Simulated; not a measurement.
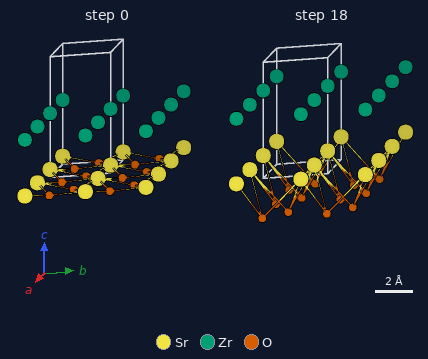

The structure of a crystal of SrZrO$_{2}$ (a generated structure, set up in P6mm) (coarse preliminary run) before (left) and after (right) a relaxation, at one scale.

Style: ball-and-stick. Shown: the cell of the calculation, repeated 3 × 2 × 1 with one cell outlined, slightly off an axis.

Level of theory: DFT PBE, scalar-relativistic, plane waves, PAW. Set-up: plane-wave cutoff 420 eV; k-point mesh 6 × 6 × 4; occupations gaussian; smearing width 0.1 eV; no spin polarisation; cell and atoms relaxed; force threshold 0.04 eV/Å; at most 70 steps.

Q: What changed between the two?

A: Over 14 accepted moves (18 points after the start) the energy falls by 2413 meV per atom. The largest force component goes from 1.6 to 0.027 eV/Å. The pressure goes from 32.35 to −0.06 GPa. The line search rejected the trial steps at points 10, 12 of the run, counted from 0. At 2 points the geometry stayed and the basis and grid were re-selected for the new cell (energy shift of 6.6 meV per atom at most each time). The atom that moves furthest relative to the cell is the Zr atom (1.48 Å along +c). By element the largest moves are Zr 1.48 Å, O 1.17 Å, Sr 0.86 Å. The drawn cell changes as follows: a = b 3.539 → 3.770 Å (+6.5 %), c 6.846 → 6.582 Å (−3.9 %); the volume changes by +9.1 %. Among the contacts that change: O–Zr 3.934 → 2.254 Å, O–Sr 2.065 → 3.175 Å, Sr–Zr 3.659 → 2.896 Å, Sr–Zr 3.186 → 3.686 Å. New near contacts form, among them: O–Zr (3.93 → 2.25 Å). Among the angles between lasting bonds that change: O–Sr–O 163.5° → 86.6°, Sr–O–Sr 118.0° → 72.8°, O–Sr–O 118.0° → 72.8°. The space group stays P6mm (No. 183). Cost: 83 s on 1 thread of Arm Neoverse V1 (shared host), peak memory 0.38 GiB.

Limits of the set-up: without a dispersion correction the spacing of layers or molecules that only dispersion holds together is unreliable.
